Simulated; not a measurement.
**Be3VP3: what a guessed cell relaxes into**

Where does this trial cell of Be3VP3 go when cell and atoms are let free?

Program: an electronic-structure code. Level of theory: DFT PBE, scalar-relativistic, plane waves, PAW. These are calculated values, not measurements.

## Step 1: The structure to begin with

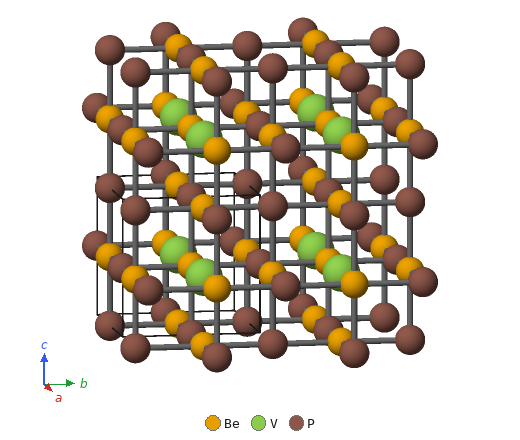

Start, viewed slightly off an axis; beryllium amber, vanadium green, phosphorus brown. 2×2×2 cells are drawn. Atoms on the faces are drawn again on the opposite ones.

As a file:

```
Be V P
1.0
     4.59600    0.00000    0.00000
     0.00000    4.59600    0.00000
     0.00000    0.00000    4.59600
Be V P
3 1 3
Direct
  0.50000 0.50000 0.00000
  0.00000 0.50000 0.50000
  0.50000 0.00000 0.50000
  0.50000 0.50000 0.50000
  0.50000 0.00000 0.00000
  0.00000 0.50000 0.00000
  0.00000 0.00000 0.50000
```

The cell is invented: species swapped into a database cell of Ce3GaBr3 (Pm-3m, No. 221), with Be on the Ce sites, V on the Ga sites and P on the Br sites. Its size is a rough estimate.

## Step 2: A first look at the guess

File input.yaml:

```yaml
crystal:
  lattice:
    - [4.59599787, 0.0, 0.0]
    - [0.0, 4.59599787, 0.0]
    - [0.0, 0.0, 4.59599787]
  atoms:
    - { symbol: Be, position: [0.5, 0.5, 0.0] }
    - { symbol: Be, position: [0.0, 0.5, 0.5] }
    - { symbol: Be, position: [0.5, 0.0, 0.5] }
    - { symbol: V, position: [0.5, 0.5, 0.5], spin: 2.0 }
    - { symbol: P, position: [0.5, 0.0, 0.0] }
    - { symbol: P, position: [0.0, 0.5, 0.0] }
    - { symbol: P, position: [0.0, 0.0, 0.5] }
basis:
  ecutwfc: 420
kpoints:
  mp_grid: { grid: [4, 4, 4] }
hamiltonian:
  xc: pbe
scf:
  occupations: { method: gaussian, width: 0.1 }
  lower_state_search: "off"
output:
  forces: true
  stress: true
  eigenvalues: true
  populations: true
magnetization:
  spin_polarized: true
```

On the command line:

```bash
dft run input.yaml --threads 1 --pin off --max-ram 2048MiB --backend cpu --events-out ev --progress --plain --runs-dir out
```

Standard output, shortened:

```text
[...]
SCF converged after 18 iterations
Magnetization: 1.5485 μB (17.7743 up, 16.2257 down)
Absolute magnetization: 1.5597 μB (∫|ρ↑−ρ↓|, with the PAW one-centre terms)
Spin contamination: 0.0469 ħ² per cell (⟨S²⟩ above its minimum at these occupations)
Per-site moments (μB) at R_I (Å): [(0.03128471657271649, 0.9479245606875), (0.0312847165727164, 0.9479245606875), (0.03128471657271635, 0.9479245606875), (0.8986789286906528, 0.9479245606875), (0.022346816862677612, 0.9479245606875), (0.02234681686267766, 0.9479245606875), [...]
Free energy (F): -5452.310282 eV
[...]
E sigma→0 (E₀):  -5452.293103 eV
Entropy (-TS):   -0.034358 eV (-4.908 meV/atom)
Fermi energy:    8.619755 eV
[...]
--- Forces (eV/Å), atoms counted from 1 ---
  atom   1  Be    -0.00000000    -0.00000000     0.00000000
  atom   2  Be     0.00000000     0.00000000    -0.00000000
  atom   3  Be    -0.00000000    -0.00000000     0.00000000
  atom   4  V      0.00000000    -0.00000000     0.00000000
  atom   5  P      0.00000000    -0.00000000     0.00000000
  atom   6  P     -0.00000000    -0.00000000     0.00000000
  atom   7  P      0.00000000    -0.00000000    -0.00000000
[...]
--- Stress (GPa, compression-positive) ---
       -3.157476      -0.000000       0.000000
        0.000000      -3.157476      -0.000000
        0.000000      -0.000000      -3.157476
  P = ⅓ Tr σ = -3.1575 GPa (-31.575 kbar)
--- Band table (eV; the first three rows and the last of 20) ---
  k-point 0 ↑: bands = ["-55.7687", "-29.6735", "-29.6735", "-29.6735", "-4.4810", "-0.7543", "-0.7543", "2.9041", "2.9041", "2.9041", "5.8907", "5.8907", "5.8907", "6.9087", "7.1133", "7.1133", "8.0170", "8.0170", "8.0170", "9.1746", "9.1746", "9.1746", "12.5117", "12.5117", "12.6958"]
[...]
--- Löwdin populations: 7 sites ---
  site symbol       q [e]    m [muB]
     0     Be      0.7030     0.0194
     1     Be      0.7030     0.0194
     2     Be      0.7030     0.0194
     3      V     13.4196     1.2121
     4      P      5.6777     0.0344
     5      P      5.6777     0.0344
     6      P      5.6777     0.0344
  spilling = 0.042299 (of n_electrons = 34.000000)
```

It took 6.3 s on 1 thread of Arm Neoverse V2, shared host; peak memory 0.36 GiB.

Site by site:

| atom | moment in the atom's sphere (μB) | Löwdin electrons |
| --- | --- | --- |
| Be1 | 0.03 | 0.70 |
| Be2 | 0.03 | 0.70 |
| Be3 | 0.03 | 0.70 |
| V4 | 0.90 | 13.42 |
| P5 | 0.02 | 5.68 |
| P6 | 0.02 | 5.68 |
| P7 | 0.02 | 5.68 |

The Löwdin counts miss 1.44 of the 34 electrons, which the atomic orbitals do not span, so they are no charges.

From the probe: pressure -3.2 GPa, largest force 0.00 eV/Å, gap on this mesh none (metal). The coarse relaxation is skipped.

## Step 3: Relaxation on the finer mesh

input.yaml: that of step 2 with these lines changed.

```diff
@@ -9,3 +9,3 @@
     - { symbol: Be, position: [0.5, 0.0, 0.5] }
-    - { symbol: V, position: [0.5, 0.5, 0.5], spin: 2.0 }
+    - { symbol: V, position: [0.5, 0.5, 0.5], spin: 0.99 }
     - { symbol: P, position: [0.5, 0.0, 0.0] }
@@ -16,3 +16,3 @@
 kpoints:
-  mp_grid: { grid: [4, 4, 4] }
+  mp_grid: { grid: [8, 8, 8] }
 hamiltonian:
@@ -21,3 +21,2 @@
   occupations: { method: gaussian, width: 0.1 }
-  lower_state_search: "off"
 output:
@@ -29 +28,6 @@
   spin_polarized: true
+relax:
+  adjacent_minimum: "off"
+  f_tol: 0.01
+  max_steps: 80
+  cell: { stress_tol: 0.05 }
```

On the command line:

```bash
dft run input.yaml --threads 1 --pin off --max-ram 2048MiB --backend cpu --events-out ev --progress --plain --runs-dir out
```

Standard output:

```text
Warning: RAYON_NUM_THREADS=1 ignored (pool sized by the plan → 1); use --threads N
Engine: dft, aarch64-unknown-linux-gnu
Pseudopotentials: kind: paw
Pseudopotential: Be, paw, valence charge 2, recommended cutoff 420 eV (normal), Be.paw
Pseudopotential: V, paw, valence charge 13, recommended cutoff 420 eV (normal), V.paw
Pseudopotential: P, paw, valence charge 5, recommended cutoff 420 eV (normal), P.paw
Functional definition: PBE
  parameter kappa = 0.804
  parameter beta = 0.06672455060314922
  exchange = pbe_x(kappa = kappa, mu = beta*pi^2/3)
  correlation = pbe_c(beta = beta)
Crystal: 7 atoms, lattice volume = 97.082 Å³
Basis set: ecut = 420 eV, 1863 PW (Γ), exchange–correlation on 64×64×64 points (8 copies of the dense FFT grid, shifted against one another)
Bands: 25, of which v1, the nominal top of the filled ones, is band 17 counted from 1 (16 counted from 0)
Symmetry: 48 space group operations
Space group: Pm-3m (ITA 221), of the structure as read, at distance tolerance 4.6e-5 Å
Magnetic group: BNS 221.92 (UNI 1594), of the structure as read, at distance tolerance 4.6e-5 Å
k-points: 35 of 512
Non-local potential: Be, projectors of the file, l = 0: 2, l = 1: 2, l = 2: 1
Non-local potential: V, projectors of the file, l = 0: 3, l = 1: 2, l = 2: 3, l = 3: 1
Non-local potential: P, projectors of the file, l = 0: 2, l = 1: 2, l = 2: 2
PAW form: soft (Blöchl's): semilocal exchange-correlation on the pseudo side does not see the compensation charge
PAW one-centre angular grid: Be, 110 points (default); XC on 64 Gauss nodes
PAW one-centre angular grid: V, 590 points (default); XC on 64 Gauss nodes
PAW one-centre angular grid: P, 110 points (default); XC on 64 Gauss nodes
Initial density: superposition of atomic densities (chi_scale 0.1, normalization cell)
Starting moments: Σ|m| = 0.99 μB on 1 of 7 sites
Initial wavefunctions: pseudopotential atomic-orbital guess
Functional: x = pbe(κ = 0.804, μ = 0.2195149727645171), c = pbe(β = 0.06672455060314922)
SCF iter   1: F=—  HF=-5452.629554 eV  |F-HF|=—  |Δ(HF+E_count)|=         —  Δρ=2.45e-2 (↑2.45e-2 ↓2.21e-2)  dr2=3.29e0  dr2_m=3.33e-2  M=0.804 μB ∫|m|=0.869 μB  β_m=0.30  ethr=3.10e-3  ⟨swp⟩=8.0  Hψ=9700  notcnv=0
Mixer restart at iter 1: flushing history
preconditioner: auto → Kerker (q_TF=auto, 2.291 Å⁻¹)  [metal: Δε(μ)=0.011 eV  Ē_g=6.550 eV  σ=0.100 eV  W_gap=0.06  n_scr=18 (ndim 8)  ℏωp=19.2 eV  f_vac=0.000  D(μ)=5.81/eV (n_scr^D=56)]
spin=Collinear: Kerker preconditioning applied to the charge; magnetization (m = ρ↑ − ρ↓) channel mixes plain (no charge-response kernel on spin).
SCF iter   2: F=—  HF=-5452.170577 eV  |F-HF|=—  |Δ(HF+E_count)|=   4.59e-1  Δρ=1.68e-2 (↑1.54e-2 ↓1.68e-2)  dr2=1.82e0  dr2_m=1.35e-2  M=0.818 μB ∫|m|=0.885 μB  β_m=0.60  ethr=3.10e-3  ⟨swp⟩=2.0  Hψ=2642  notcnv=0  defer=117
SCF iter   3: F=—  HF=-5452.317385 eV  |F-HF|=—  |Δ(HF+E_count)|=   1.47e-1  Δρ=4.62e-3 (↑4.62e-3 ↓4.21e-3)  dr2=1.10e-1  dr2_m=2.72e-3  M=0.865 μB ∫|m|=0.924 μB  β_m=0.61  ethr=3.10e-3  ⟨swp⟩=2.1  Hψ=2996  notcnv=0  defer=138
SCF iter   4: F=—  HF=-5452.284455 eV  |F-HF|=—  |Δ(HF+E_count)|=         —  Δρ=3.06e-3 (↑2.63e-3 ↓3.06e-3)  dr2=2.28e-2  dr2_m=4.41e-3  M=0.801 μB ∫|m|=0.861 μB  β_m=0.61  ethr=3.24e-4  ⟨swp⟩=3.1  Hψ=3764  notcnv=0  defer=129
Mixer restart at iter 4: flushing history
SCF iter   5: F=—  HF=-5452.280728 eV  |F-HF|=—  |Δ(HF+E_count)|=   3.73e-3  Δρ=2.89e-3 (↑2.89e-3 ↓1.84e-3)  dr2=7.77e-3  dr2_m=3.73e-3  M=0.762 μB ∫|m|=0.820 μB  β_m=0.80  ethr=6.69e-5  ⟨swp⟩=1.5  Hψ=1870  notcnv=0  defer=130
SCF iter   6: F=—  HF=-5452.283156 eV  |F-HF|=—  |Δ(HF+E_count)|=   2.43e-3  Δρ=1.53e-3 (↑9.01e-4 ↓1.53e-3)  dr2=1.52e-3  dr2_m=1.05e-3  M=0.713 μB ∫|m|=0.770 μB  β_m=0.90  ethr=2.29e-5  ⟨swp⟩=2.0  Hψ=3249  notcnv=0  defer=131
SCF iter   7: F=—  HF=-5452.283345 eV  |F-HF|=—  |Δ(HF+E_count)|=   1.89e-4  Δρ=1.62e-3 (↑1.62e-3 ↓6.09e-4)  dr2=1.43e-3  dr2_m=1.07e-3  M=0.648 μB ∫|m|=0.700 μB  β_m=0.95  ethr=4.47e-6  ⟨swp⟩=2.0  Hψ=3014  notcnv=0  defer=131
SCF iter   8: F=—  HF=-5452.282967 eV  |F-HF|=—  |Δ(HF+E_count)|=   3.78e-4  Δρ=7.97e-4 (↑4.90e-4 ↓7.97e-4)  dr2=2.24e-3  dr2_m=2.94e-5  M=0.590 μB ∫|m|=0.634 μB  β_m=0.98  ethr=4.19e-6  ⟨swp⟩=2.0  Hψ=3023  notcnv=0  defer=131
SCF iter   9: F=—  HF=-5452.283354 eV  |F-HF|=—  |Δ(HF+E_count)|=   3.87e-4  Δρ=3.82e-4 (↑3.82e-4 ↓2.29e-4)  dr2=1.38e-4  dr2_m=7.65e-5  M=0.564 μB ∫|m|=0.604 μB  β_m=0.99  ethr=4.19e-6  ⟨swp⟩=2.2  Hψ=2467  notcnv=0  defer=131
SCF iter  10: F=—  HF=-5452.283381 eV  |F-HF|=—  |Δ(HF+E_count)|=   2.62e-5  Δρ=4.12e-4 (↑4.12e-4 ↓8.80e-5)  dr2=1.88e-4  dr2_m=5.25e-5  M=0.544 μB ∫|m|=0.580 μB  β_m=0.99  ethr=4.06e-7  ⟨swp⟩=2.5  Hψ=2828  notcnv=0  defer=131
SCF iter  11: F=—  HF=-5452.283376 eV  |F-HF|=—  |Δ(HF+E_count)|=   4.15e-6  Δρ=1.59e-4 (↑1.59e-4 ↓5.08e-5)  dr2=2.37e-5  dr2_m=9.44e-6  M=0.527 μB ∫|m|=0.561 μB  β_m=0.99  ethr=4.06e-7  ⟨swp⟩=2.2  Hψ=2710  notcnv=0  defer=131
SCF iter  12: F=—  HF=-5452.283396 eV  |F-HF|=—  |Δ(HF+E_count)|=   2.00e-5  Δρ=4.59e-5 (↑4.59e-5 ↓1.92e-5)  dr2=1.30e-6  dr2_m=9.14e-7  M=0.516 μB ∫|m|=0.549 μB  β_m=1.00  ethr=6.96e-8  ⟨swp⟩=2.5  Hψ=2738  notcnv=0  defer=131
SCF iter  13: F=—  HF=-5452.283397 eV  |F-HF|=—  |Δ(HF+E_count)|=   1.58e-7  Δρ=1.68e-6 (↑1.46e-6 ↓1.68e-6)  dr2=4.60e-9  dr2_m=3.26e-10  M=0.512 μB ∫|m|=0.544 μB  β_m=1.00  ethr=3.82e-9  ⟨swp⟩=2.0  Hψ=2947  notcnv=0  defer=133
SCF iter  14: F=-5452.283397 eV  HF=-5452.283397 eV  |F-HF|=2.06e-8  |Δ(HF+E_count)|=   3.63e-9  Δρ=1.86e-6 (↑1.86e-6 ↓1.72e-6)  dr2=2.26e-8  dr2_m=8.02e-11  M=0.512 μB ∫|m|=0.544 μB  ethr=1.35e-11  ⟨swp⟩=7.5  Hψ=7349  notcnv=0
SCF 1 converged in 14 iterations: F = -5452.283397 eV  dr2 = 2.26e-8
relax step   1: F+E_penalty+E_count = -5452.28339654 eV  Δ(F+E_penalty+E_count) = +0.000e0 eV  max|allowed force component| = 1.738e-28 eV/Å  Δτ_max = 0.0000 Å  P = -4.396 GPa  Ω = 97.082 Å³  (14 SCF iters, dr2 threshold 1.00e-7 eV, accepted)
[... 23 lines left out ...]
relax step   2: F+E_penalty+E_count = -5452.35596966 eV  Δ(F+E_penalty+E_count) = -7.257e-2 eV  max|allowed force component| = 2.136e-29 eV/Å  Δτ_max = 0.0000 Å  P = -1.669 GPa  Ω = 93.357 Å³  energy of the carried Pulay correction = +6.501e-4 eV  (12 SCF iters, dr2 threshold 7.00e-7 eV, accepted)
[... 21 lines left out ...]
relax step   3: F+E_penalty+E_count = -5452.36599117 eV  Δ(F+E_penalty+E_count) = -1.002e-2 eV  max|allowed force component| = 1.812e-29 eV/Å  Δτ_max = 0.0000 Å  P = +0.266 GPa  Ω = 91.215 Å³  energy of the carried Pulay correction = +1.036e-3 eV  (11 SCF iters, dr2 threshold 7.00e-7 eV, accepted)
[... 16 lines left out ...]
relax step   4: F+E_penalty+E_count = -5452.36617321 eV  Δ(F+E_penalty+E_count) = -1.820e-4 eV  max|allowed force component| = 4.312e-29 eV/Å  Δτ_max = 0.0000 Å  P = +0.007 GPa  Ω = 91.488 Å³  energy of the carried Pulay correction = +9.862e-4 eV  (10 SCF iters, dr2 threshold 1.77e-7 eV, accepted)
[... 15 lines left out ...]
relax step   5: F+E_penalty+E_count = -5452.36538634 eV  Δ(F+E_penalty+E_count) = +7.869e-4 eV  max|allowed force component| = 1.003e-28 eV/Å  Δτ_max = 0.0000 Å  P = -0.003 GPa  Ω = 91.488 Å³  stress off target by 2.51e-3 GPa  SCF on the basis re-selected at this cell (its energy is not comparable with the rows above)  (9 SCF iters)
basis re-selected at this cell: Δ(F+E_penalty+E_count) = +7.869e-4 eV, ΔP = -0.009 GPa vs the last step (what re-selecting the basis moved, of the pressure what is left beyond the Pulay correction that the steps carried, after the strain that the cell walked since its last selection, with what the two solves' SCF thresholds leave and, on support functions, any second-order correction that the steps lacked; it is no measure of the basis error at this ecutwfc). This SCF's stress stands 2.51e-3 GPa from its target on what of the cell is left free (relax.cell.stress_tol is 5.00e-2 GPa) and its largest allowed force component is 1.00e-28 eV/Å (relax.f_tol is 1.00e-2 eV/Å): within both
SCF converged after 9 iterations
Magnetization: -0.0000 μB (17.0000 up, 17.0000 down)
Absolute magnetization: 0.0000 μB (∫|ρ↑−ρ↓|, with the PAW one-centre terms)
Spin contamination: 0.0000 ħ² per cell (⟨S²⟩ above its minimum at these occupations)
Per-site moments (μB) at R_I (Å): [(-1.8048241882980067e-7, 0.9293542059142433), (-1.8048241882627235e-7, 0.9293542059142433), (-1.8048241871805984e-7, 0.9293542059142433), (-5.1862043834408645e-6, 0.9293542059142433), (-1.3993125106009717e-7, 0.9293542059142433), (-1.3993125105530315e-7, 0.9293542059142433), (-1.3993125104839996e-7, 0.9293542059142433)]
Free energy (F): -5452.365386 eV
Harris-Foulkes:  -5452.365386 eV  (|F-HF|=8.19e-12)
Internal energy: -5452.331723 eV  (E = F + TS)
E sigma→0 (E₀):  -5452.348555 eV
Entropy (-TS):   -0.033664 eV (-4.809 meV/atom)
Fermi energy:    9.323455 eV
--- Per-component energies (eV) ---
  E_band       = -166.194939
  E_kinetic    = 604.322162
  E_local      = -1696.629534  (includes V_loc(G=0)·N_el)
  E_nonlocal   = 73.675244
  E_hartree    = 742.801896
  E_xc         = -370.223304
  E_vxc        = -405.038442  (∫ρ·V_xc dr)
  E_paw        = -3001.539125  (= ΣΔE_a)
  E_vpaw       = -228.128606  (= ΣTr[D̂ρ^β])
  E_aug_tail   = 0.000293  (compensation charges beyond the density's cutoff)
  E_ewald      = -1804.739354
  E_smearing   = -0.033664  (= −TS)
  E_closure    = 0.000000  (closes the sum)
  Σ components = -5452.365386   (vs F -5452.365386, Δ=0.00e0)
--- Forces (eV/Å), atoms counted from 1 ---
  atom   1  Be     0.00000000     0.00000000     0.00000000
  atom   2  Be    -0.00000000     0.00000000    -0.00000000
  atom   3  Be     0.00000000    -0.00000000    -0.00000000
  atom   4  V      0.00000000     0.00000000     0.00000000
  atom   5  P     -0.00000000    -0.00000000    -0.00000000
  atom   6  P      0.00000000     0.00000000     0.00000000
  atom   7  P      0.00000000     0.00000000    -0.00000000
  max |Σ_I F_I| component: 1.23e-28 eV/Å
--- Stress (GPa, compression-positive) ---
       -0.002507       0.000000       0.000000
        0.000000      -0.002507       0.000000
        0.000000       0.000000      -0.002507
  P = ⅓ Tr σ = -0.0025 GPa (-0.025 kbar)
--- Band table (eV; the first three rows and the last of 70) ---
  k-point 0 ↑: bands = ["-54.6425", "-28.5554", "-28.5554", "-28.5554", "-4.1043", "-0.0531", "-0.0531", "3.3711", "3.3711", "3.3711", "6.5113", "6.5113", "6.5113", "7.9074", "8.0565", "8.0565", "9.0309", "9.0309", "9.0309", "10.0562", "10.0562", "10.0562", "13.6306", "13.6306", "13.7995"]
  k-point 1 ↑: bands = ["-54.6425", "-28.5554", "-28.5554", "-28.5552", "-4.0161", "-0.3697", "-0.0288", "3.4462", "3.4462", "3.6299", "6.0627", "6.2986", "6.2986", "8.0656", "8.2170", "8.6141", "9.0495", "9.2297", "9.2297", "9.6900", "9.9247", "9.9247", "12.9462", "13.5245", "13.5245"]
  k-point 2 ↑: bands = ["-54.6425", "-28.5553", "-28.5553", "-28.5547", "-3.7574", "-1.0667", "0.0326", "3.6654", "3.6654", "4.1693", "5.4089", "5.8052", "5.8052", "8.0866", "8.8590", "9.0954", "9.1558", "9.5424", "9.5479", "9.5479", "9.8221", "9.8221", "12.3515", "12.8724", "12.8724"]
  k-point 34 ↓: bands = ["-54.6427", "-28.5535", "-28.5535", "-28.5535", "-1.5790", "-1.5790", "-1.5790", "2.6526", "2.6526", "2.6526", "3.7590", "5.3792", "8.0422", "8.0422", "9.6604", "9.6604", "9.6604", "10.3161", "10.3161", "10.3161", "11.3815", "11.3815", "12.6041", "12.6041", "12.6041"]
--- Relaxed structure (4 steps of the walk, 4 accepted, 1 SCFs on fresh bases) ---
  F+E_penalty+E_count = -5452.36538634 eV   max|allowed force component| = 1.003e-28 eV/Å   (the final SCF, on the basis selected at the relaxed cell)
  cell:  # Å, volume = 91.4875 Å³
    - [4.505959786250878, 1.0311749910573324e-33, -8.024708101613482e-35]
    - [1.0311749910573324e-33, 4.505959786250878, 6.419766481290786e-35]
    - [9.469155559903908e-34, 6.419766481290786e-35, 4.505959786250878]
  atoms:
    - { symbol: Be, position: [0.49999999999999994, 0.49999999999999994, -3.99090479703647e-36] }
    - { symbol: Be, position: [2.434451926191873e-34, 0.49999999999999994, 0.49999999999999994] }
    - { symbol: Be, position: [0.49999999999999994, -4.389995276737724e-35, 0.49999999999999994] }
    - { symbol: V, position: [0.49999999999999994, 0.49999999999999994, 0.49999999999999994] }
    - { symbol: P, position: [0.49999999999999994, 1.1972714391108312e-35, -1.1573623911401002e-34] }
    - { symbol: P, position: [9.13917198521254e-34, 0.49999999999999994, -3.9909047970348824e-36] }
    - { symbol: P, position: [2.434451926193557e-34, -3.2326328855984993e-34, 0.49999999999999994] }
--- Löwdin populations: 7 sites ---
  site symbol       q [e]    m [muB]
     0     Be      0.6718    -0.0000
     1     Be      0.6718    -0.0000
     2     Be      0.6718    -0.0000
     3      V     13.4848    -0.0000
     4      P      5.6562    -0.0000
     5      P      5.6562    -0.0000
     6      P      5.6562    -0.0000
  spilling = 0.045041 (of n_electrons = 34.000000)
```

Run time: 72 s. Hardware: 1 thread of Arm Neoverse V2, shared host; peak memory 0.46 GiB.

Relaxation path:

| step | E - E(step 1) (eV/cell) | largest force component (eV/Å) | pressure (GPa) | volume (Å³) |
| --- | --- | --- | --- | --- |
| 1 | 0.0000 | 0.0000 | -4.40 | 97.08 |
| 2 | -0.0726 | 0.0000 | -1.67 | 93.36 |
| 3 | -0.0826 | 0.0000 | 0.27 | 91.21 |
| 4 | -0.0828 | 0.0000 | 0.01 | 91.49 |
| 5 | -0.0820 | 0.0000 | 0.00 | 91.49 |

Step 1 is the start. Step 5 repeats the geometry before it on a plane-wave basis chosen anew for that cell, so its energy need not be comparable with the rows above.

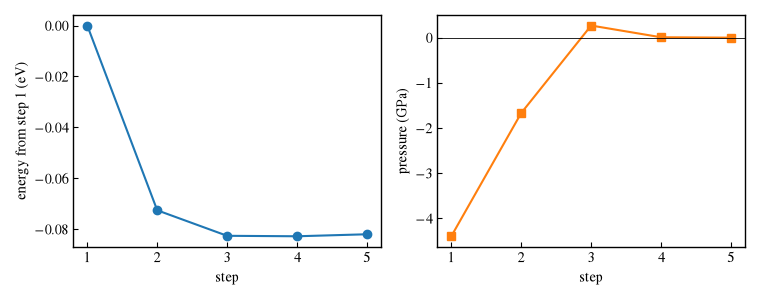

Energy and pressure along the relaxation.

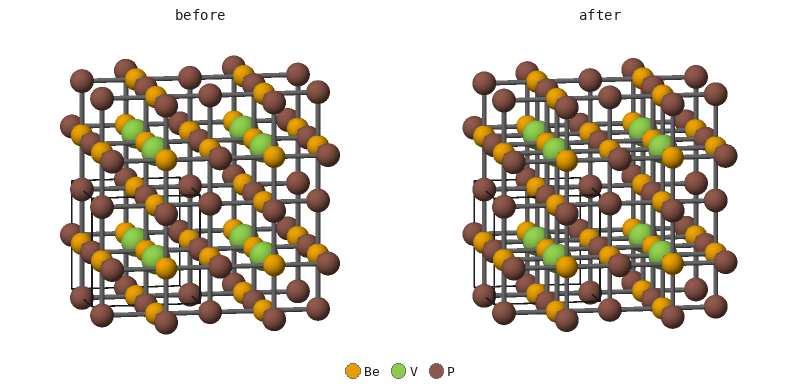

The structure before (left) and after (right) the relaxation, drawn at the same scale.

|  | before | after | change |
| --- | --- | --- | --- |
| a (Å) | 4.596 | 4.506 | -2.0 % |
| b (Å) | 4.596 | 4.506 | -2.0 % |
| c (Å) | 4.596 | 4.506 | -2.0 % |
| volume (Å³/atom) | 13.87 | 13.07 | -5.8 % |
| shortest distance (Å) | 2.298 | 2.253 | -2.0 % |
| space group (0.01 Å) | Pm-3m | Pm-3m | same |

The run keeps the 48 symmetry operations of the start, so it could not have lowered the symmetry.

Per atom:

| atom | Löwdin electrons |
| --- | --- |
| Be1 | 0.67 |
| Be2 | 0.67 |
| Be3 | 0.67 |
| V4 | 13.48 |
| P5 | 5.66 |
| P6 | 5.66 |
| P7 | 5.66 |

The Löwdin counts miss 1.53 of the 34 electrons, which the atomic orbitals do not span, so they are no charges.

## Step 4: What came out

```
                              quantity                                                                      value
symmetry at the end (tolerance 0.05 Å)                                                space group Pm-3m (No. 221)
                     conventional cell  a = 4.506 Å, b = 4.506 Å, c = 4.506 Å, α = 90.00°, β = 90.00°, γ = 90.00°
                                volume                                                              13.07 Å³/atom
     energy over the elements, black P                                                              +0.77 eV/atom
                       gap on the mesh                                                               none (metal)
```

In words: The space group Pm-3m (No. 221) is kept, and the volume per atom shrinks by 5.8 % from the first guess. The formation energy is positive, so the separate elements lie lower. No finished test with a distortion of lower symmetry is shown, so the end may be a saddle point. Other magnetic orders were not searched.
